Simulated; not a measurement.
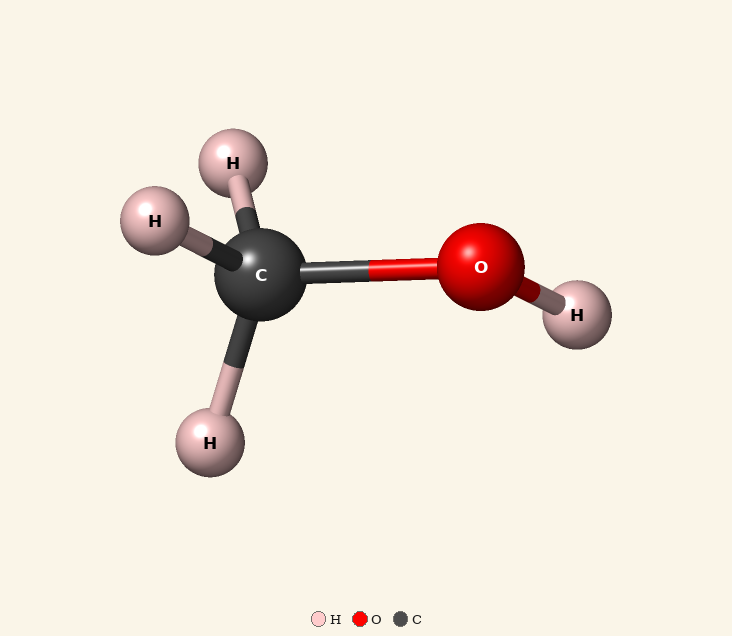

Sticks follow a distance rule. Harmonic vibrations computed with RKS PBE0-D4/def2-TZVP at a stationary point of the same level.

Is this a minimum or a saddle point?

A minimum: no imaginary frequency, and the lowest mode lies at 306 cm⁻¹.

How many vibrational modes are there, and where do they lie?

12 modes: 306, 1064, 1108, 1174, 1374, 1477, 1490, 1506, 3005, 3057, 3131, 3880 cm⁻¹.

Time and hardware: the PBE0-D4/def2-TZVP vibrational analysis behind this (6 atoms in its input) took 9 s of wall time on 4 threads (processor not recorded). The program was a development build.
